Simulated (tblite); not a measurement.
# Geometry relaxation of C24H24

C24H24 ([24]annulene), computed with GFN2-xTB geometry optimisation, gas phase (tblite 0.8.0).

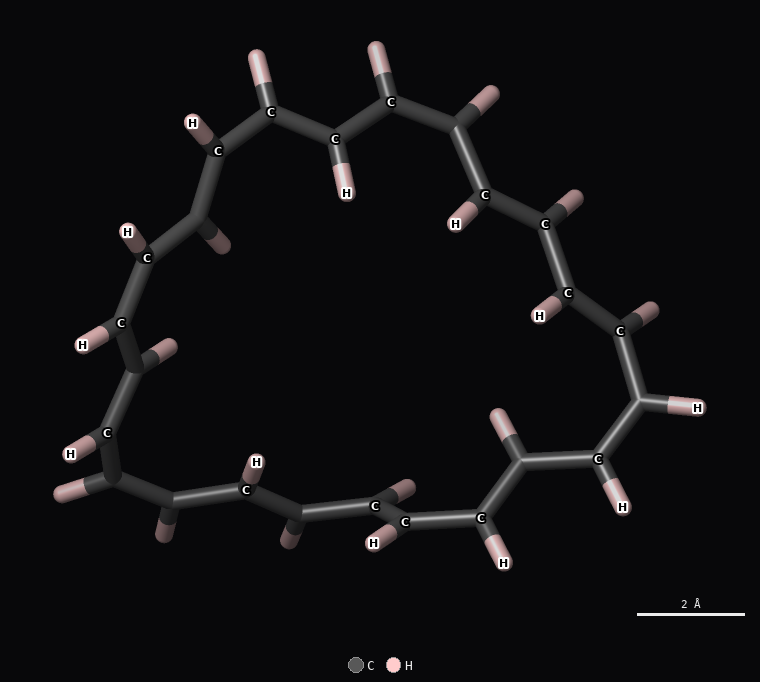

Figure 1. The input geometry (stick view, seen at a tilt).

Key numbers:

```json
{"quantity": "outcome", "value": "converged"}
{"quantity": "total energy", "value": "−1724.8476 eV"}
{"quantity": "HOMO", "value": "−9.34 eV"}
{"quantity": "LUMO", "value": "−8.08 eV"}
{"quantity": "point group", "value": "C1"}
{"quantity": "dipole moment", "value": "0.06 D"}
{"quantity": "hardware", "value": "1 CPU thread, shared host"}
{"quantity": "wall time", "value": "3.1 s"}
{"quantity": "peak memory", "value": "0.18 GiB"}
```

The input:
```
{"job": {"kind": "relax", "xc": "GFN2-xTB", "basis": "xTB"}, "charge": 0, "multiplicity": 1}
C     -4.355400     0.716400     1.230800
C     -4.495000    -0.611700     1.119800
C     -3.853100    -1.495200     0.165200
C     -4.064900    -2.815000     0.154600
C     -3.573400    -3.728300    -0.847500
C     -2.317000    -3.948200    -1.262600
C     -1.095900    -3.345100    -0.761100
C      0.101800    -3.604000    -1.312100
C      1.366700    -3.054700    -0.888800
C      1.814700    -3.056700     0.376300
C      3.127400    -2.585000     0.766700
C      3.670000    -1.430400     0.354800
C      4.979000    -0.964500     0.773500
C      5.523500     0.239000     0.507100
C      4.902000     1.354100    -0.188900
C      3.708800     1.856200     0.159100
C      3.044400     2.928200    -0.552700
C      1.764200     3.227800    -0.287700
C      1.005000     4.253500    -0.973400
C     -0.324700     4.420700    -0.912700
C     -1.264200     3.579100    -0.199600
C     -2.587200     3.786200    -0.150600
C     -3.482800     2.919700     0.586100
C     -3.502900     1.573600     0.449800
H     -4.947500     1.216300     2.006100
H     -5.181200    -1.096700     1.829000
H     -3.234800    -1.046900    -0.608100
H     -4.727000    -3.272900     0.896900
H     -4.358400    -4.324100    -1.315400
H     -2.180800    -4.685800    -2.048000
H     -1.166200    -2.677500     0.094900
H      0.162500    -4.246800    -2.191000
H      1.994700    -2.682700    -1.696300
H      1.220200    -3.493800     1.175000
H      3.654900    -3.213700     1.479600
H      3.115100    -0.795500    -0.336400
H      5.587700    -1.678000     1.322000
H      6.544400     0.429200     0.833800
H      5.480000     1.771100    -1.007900
H      3.168400     1.422600     0.995800
H      3.591400     3.442100    -1.332400
H      1.257600     2.663700     0.492900
H      1.581800     4.941200    -1.600500
H     -0.756700     5.244500    -1.481800
H     -0.864600     2.708200     0.316300
H     -3.038600     4.656300    -0.624700
H     -4.180600     3.418300     1.245900
H     -2.813700     1.107900    -0.245300
```

The first line tells a small driver script what to run in tblite; the rest is the geometry in Å.

Launched with:
```bash
OMP_NUM_THREADS=1 python <driver script> task.json out
```

Log:
```
step      E/eV     max force
  0   -1724.21365    0.973
  1   -1724.27145    0.666
  2   -1724.29720    0.239
  3   -1724.32193    0.269
  4   -1724.33261    0.189
  5   -1724.34622    0.197
  6   -1724.36187    0.237
  7   -1724.38138    0.233
  8   -1724.39962    0.244
  9   -1724.41831    0.219
 10   -1724.44085    0.275
 11   -1724.46831    0.327
 12   -1724.49814    0.342
 13   -1724.52494    0.249
 14   -1724.54512    0.252
 15   -1724.56302    0.256
 16   -1724.58152    0.213
 17   -1724.59931    0.247
 18   -1724.61525    0.185
 19   -1724.62856    0.192
 20   -1724.64055    0.184
 21   -1724.65535    0.207
 22   -1724.67259    0.184
 23   -1724.68716    0.221
 24   -1724.69751    0.222
 25   -1724.70524    0.147
 26   -1724.71265    0.140
 27   -1724.72146    0.176
 28   -1724.72841    0.199
 29   -1724.73592    0.173
 30   -1724.74402    0.150
 31   -1724.75287    0.144
 32   -1724.76073    0.176
 33   -1724.76709    0.146
 34   -1724.77209    0.131
 35   -1724.77643    0.111
 36   -1724.78053    0.123
 37   -1724.78425    0.149
 38   -1724.78746    0.124
 39   -1724.79022    0.089
 40   -1724.79145    0.066
 41   -1724.79429    0.074
 42   -1724.79524    0.084
 43   -1724.79704    0.077
 44   -1724.79829    0.068
 45   -1724.79999    0.088
 46   -1724.80194    0.085
 47   -1724.80405    0.091
 48   -1724.80577    0.069
 49   -1724.80723    0.073
 50   -1724.80869    0.067
 51   -1724.81022    0.066
 52   -1724.81157    0.062
 53   -1724.81276    0.073
 54   -1724.81412    0.075
 55   -1724.81595    0.079
 56   -1724.81805    0.080
 57   -1724.81987    0.069
 58   -1724.82132    0.055
 59   -1724.82277    0.076
 60   -1724.82436    0.068
 61   -1724.82581    0.055
 62   -1724.82690    0.050
 63   -1724.82783    0.057
 64   -1724.82894    0.060
 65   -1724.83029    0.068
 66   -1724.83169    0.065
 67   -1724.83294    0.059
 68   -1724.83412    0.056
 69   -1724.83531    0.060
 70   -1724.83635    0.052
 71   -1724.83708    0.040
 72   -1724.83758    0.044
 73   -1724.83803    0.047
 74   -1724.83851    0.040
 75   -1724.83904    0.036
 76   -1724.83960    0.043
 77   -1724.84023    0.043
 78   -1724.84096    0.050
 79   -1724.84179    0.047
 80   -1724.84263    0.049
 81   -1724.84334    0.042
 82   -1724.84389    0.035
 83   -1724.84435    0.037
 84   -1724.84477    0.032
 85   -1724.84511    0.027
 86   -1724.84536    0.020
 87   -1724.84557    0.025
 88   -1724.84580    0.027
 89   -1724.84606    0.030
 90   -1724.84631    0.030
 91   -1724.84653    0.024
 92   -1724.84673    0.024
 93   -1724.84698    0.029
 94   -1724.84725    0.027
 95   -1724.84746    0.020
 96   -1724.84758    0.016
```

Trajectory as extended XYZ (Å, eV, eV/Å), 2 of the 24 frames kept, from step=0 to step=96:
```
48
Properties=species:S:1:pos:R:3:forces:R:3 step=0 energy=-1724.21365
C    -4.3554    0.7164    1.2308   -0.0260   0.8030   0.0990
C    -4.4950   -0.6117    1.1198   -0.0440  -0.9720   0.0010
C    -3.8531   -1.4952    0.1652   -0.1550   0.7450   0.3300
C    -4.0649   -2.8150    0.1546   -0.1930  -0.2630   0.2250
C    -3.5734   -3.7283   -0.8475   -0.0450  -0.2820  -0.2270
C    -2.3170   -3.9482   -1.2626    0.4230   0.1960   0.0230
C    -1.0959   -3.3451   -0.7611   -0.3640  -0.2610   0.0430
C     0.1018   -3.6040   -1.3121   -0.2260  -0.0290  -0.1920
C     1.3667   -3.0547   -0.8888    0.0780   0.0960   0.1770
C     1.8147   -3.0567    0.3763    0.0780   0.0320  -0.1290
C     3.1274   -2.5850    0.7667   -0.0780  -0.0140   0.1520
C     3.6700   -1.4304    0.3548    0.4580   0.3760  -0.1550
C     4.9790   -0.9645    0.7735   -0.2180   0.0340  -0.0900
C     5.5235    0.2390    0.5071    0.0370  -0.0870   0.0220
C     4.9020    1.3541   -0.1889    0.0640  -0.3400   0.1690
C     3.7088    1.8562    0.1591   -0.2850   0.3340  -0.5170
C     3.0444    2.9282   -0.5527    0.3940  -0.5130   0.3680
C     1.7642    3.2278   -0.2877   -0.6970   0.5540  -0.1250
C     1.0050    4.2535   -0.9734    0.8950  -0.3130   0.1080
C    -0.3247    4.4207   -0.9127   -0.9040  -0.0780   0.1080
C    -1.2642    3.5791   -0.1996    0.6540   0.0540  -0.3770
C    -2.5872    3.7862   -0.1506   -0.2260   0.1190   0.0740
C    -3.4828    2.9197    0.5861    0.0150  -0.4230  -0.2620
C    -3.5029    1.5736    0.4498    0.0580   0.2110   0.4270
H    -4.9475    1.2163    2.0061    0.2120  -0.0760  -0.3140
H    -5.1812   -1.0967    1.8290    0.3390   0.0810  -0.3540
H    -3.2348   -1.0469   -0.6081   -0.0680  -0.0960   0.1850
H    -4.7270   -3.2729    0.8969    0.0670   0.2340  -0.2170
H    -4.3584   -4.3241   -1.3154    0.0940  -0.0300   0.1790
H    -2.1808   -4.6858   -2.0480    0.0890   0.0890   0.0330
H    -1.1662   -2.6775    0.0949   -0.0460  -0.1170  -0.1930
H     0.1625   -4.2468   -2.1910   -0.1200   0.1720   0.0640
H     1.9947   -2.6827   -1.6963    0.0660  -0.1300   0.2050
H     1.2202   -3.4938    1.1750    0.0240  -0.0540  -0.2160
H     3.6549   -3.2137    1.4796   -0.0420   0.1560   0.0310
H     3.1151   -0.7955   -0.3364    0.1460  -0.1090   0.2200
H     5.5877   -1.6780    1.3220   -0.1510   0.0200  -0.0160
H     6.5444    0.4292    0.8338   -0.0480  -0.1190  -0.1440
H     5.4800    1.7711   -1.0079   -0.0620   0.1470   0.1360
H     3.1684    1.4226    0.9958    0.0950   0.0460  -0.1300
H     3.5914    3.4421   -1.3324   -0.0050  -0.0350   0.0430
H     1.2576    2.6637    0.4929    0.0530   0.1280  -0.2010
H     1.5818    4.9412   -1.6005   -0.1330  -0.2980   0.2050
H    -0.7567    5.2445   -1.4818   -0.0120  -0.1680   0.1840
H    -0.8646    2.7082    0.3163   -0.0680   0.2140  -0.0990
H    -3.0386    4.6563   -0.6247    0.1540  -0.0340   0.1600
H    -4.1806    3.4183    1.2459   -0.1620  -0.0650  -0.0410
H    -2.8137    1.1079   -0.2453   -0.1120   0.0680   0.0300
48
Properties=species:S:1:pos:R:3:forces:R:3 step=96 energy=-1724.84758
C    -4.3799    0.6558    1.1972    0.0040  -0.0030   0.0060
C    -4.5066   -0.7138    1.1369    0.0020  -0.0060   0.0020
C    -3.7283   -1.6077    0.3878   -0.0030  -0.0010  -0.0070
C    -4.1256   -2.9062    0.1740   -0.0010   0.0010  -0.0060
C    -3.5468   -3.8301   -0.7132    0.0010   0.0040  -0.0060
C    -2.2757   -3.8390   -1.2375    0.0000  -0.0010   0.0000
C    -1.1406   -3.2019   -0.7150   -0.0050   0.0000   0.0090
C     0.0486   -3.1272   -1.3956   -0.0060  -0.0090  -0.0020
C     1.2805   -2.6803   -0.8834   -0.0020  -0.0080  -0.0120
C     1.6418   -2.6907    0.4391   -0.0040   0.0130  -0.0070
C     2.8842   -2.2556    0.9433    0.0010   0.0010   0.0010
C     3.7197   -1.3719    0.3123    0.0000   0.0060   0.0050
C     4.9680   -0.9495    0.8056    0.0020  -0.0020   0.0020
C     5.6247    0.1997    0.4326    0.0020  -0.0060  -0.0100
C     5.0506    1.3232   -0.1913   -0.0020  -0.0030  -0.0010
C     3.7058    1.5987   -0.2003   -0.0010   0.0020   0.0000
C     3.0970    2.7337   -0.7467   -0.0020  -0.0010   0.0000
C     1.7462    2.9424   -0.6059   -0.0060   0.0040   0.0000
C     1.0489    4.0812   -1.0188   -0.0010   0.0000   0.0010
C    -0.2977    4.3004   -0.8182    0.0020   0.0030  -0.0030
C    -1.2130    3.3768   -0.3003    0.0010   0.0040  -0.0020
C    -2.5087    3.6960    0.0262   -0.0010   0.0030   0.0030
C    -3.4651    2.8172    0.5583    0.0020  -0.0010   0.0060
C    -3.3844    1.4454    0.6084   -0.0060  -0.0030  -0.0080
H    -5.1517    1.1929    1.7371    0.0010  -0.0040   0.0020
H    -5.3457   -1.1492    1.6678   -0.0100   0.0060  -0.0080
H    -2.8567   -1.2350   -0.1297    0.0030  -0.0090  -0.0040
H    -5.0700   -3.2043    0.6170    0.0070  -0.0040   0.0040
H    -4.2154   -4.6083   -1.0652   -0.0030   0.0070   0.0040
H    -2.1045   -4.4770   -2.0977   -0.0090  -0.0030  -0.0020
H    -1.2096   -2.7842    0.2799    0.0060   0.0080   0.0100
H     0.0380   -3.4121   -2.4417    0.0030   0.0080  -0.0060
H     2.0296   -2.4038   -1.6141    0.0100   0.0070   0.0010
H     0.9524   -3.1276    1.1504    0.0090   0.0080   0.0030
H     3.1508   -2.5872    1.9395    0.0100   0.0080   0.0080
H     3.3979   -0.9453   -0.6285    0.0040   0.0110   0.0050
H     5.4635   -1.6037    1.5137   -0.0090  -0.0070   0.0040
H     6.6730    0.2829    0.6940   -0.0030  -0.0070   0.0050
H     5.7268    2.0706   -0.5894    0.0040  -0.0140  -0.0070
H     3.0481    0.9202    0.3263    0.0030   0.0020   0.0060
H     3.7034    3.4597   -1.2729   -0.0020  -0.0040   0.0030
H     1.1907    2.1707   -0.0894    0.0010   0.0050  -0.0040
H     1.6250    4.8706   -1.4860    0.0030  -0.0070   0.0010
H    -0.6890    5.2780   -1.0737   -0.0010  -0.0020  -0.0130
H    -0.8770    2.3657   -0.1256    0.0030   0.0030   0.0010
H    -2.8109    4.7300   -0.0912   -0.0070   0.0030   0.0070
H    -4.3723    3.2707    0.9405   -0.0020  -0.0040   0.0080
H    -2.5404    0.9517    0.1495    0.0030  -0.0050   0.0020
```

Hardware used: one thread of Arm Neoverse V1. The machine was shared with other jobs.
